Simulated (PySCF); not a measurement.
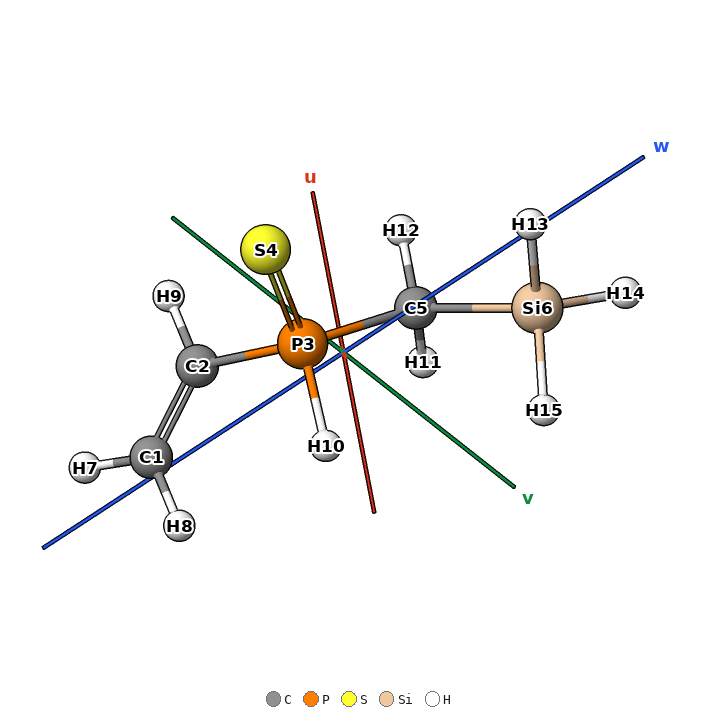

The lines u, v and w are the principal axes of the static dipole polarisability. The geometry was computed by an optimisation with GFN2-xTB. No frequency run is at hand to confirm it as a minimum. Computed with CAM-B3LYP/def2-SVPD (PySCF 2.14.0).

### Along which axis is the molecule most polarisable, and along which least?

Most along w (close to the long direction C1···Si6), least along u.

### Give the three principal values.

u 89.4, v 111.0, w 131.7 bohr³; mean 110.7, anisotropy 36.6 bohr³.

The geometry is semi-empirical. Around P, Si such bond lengths and angles can be off by a tenth of an ångström or more and by several degrees, and values that hang on the shape move with them.

Cost: the TDDFT CAM-B3LYP/def2-SVPD run behind this (15 atoms in its input) needed 95 s (wall time) on one thread (processor not recorded).
